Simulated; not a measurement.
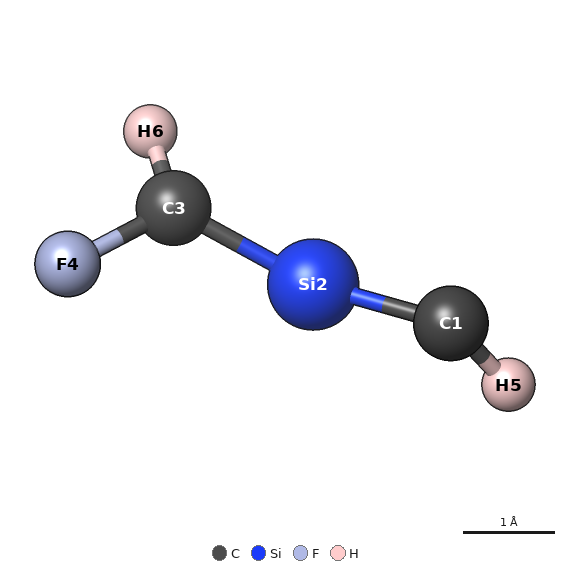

Numbered structure. State: charge −1, singlet. The geometry was computed by an optimisation with PBE0-D4/def2-TZVPD. No frequency run is at hand to confirm it as a minimum.

Estimate the angles Si2–C1–H5, C1–Si2–C3, Si2–C3–F4, Si2–C3–H6, F4–C3–H6.

```
    angle  degrees
Si2–C1–H5    118.7
C1–Si2–C3    152.4
Si2–C3–F4    122.5
Si2–C3–H6    122.9
 F4–C3–H6    110.0
```

Run time: the PBE0-D4/def2-TZVPD run behind this (6 atoms in its input) took 39 s of wall time on 2 threads of Intel Xeon Platinum 8259CL. The host was shared, and the program was a development build.
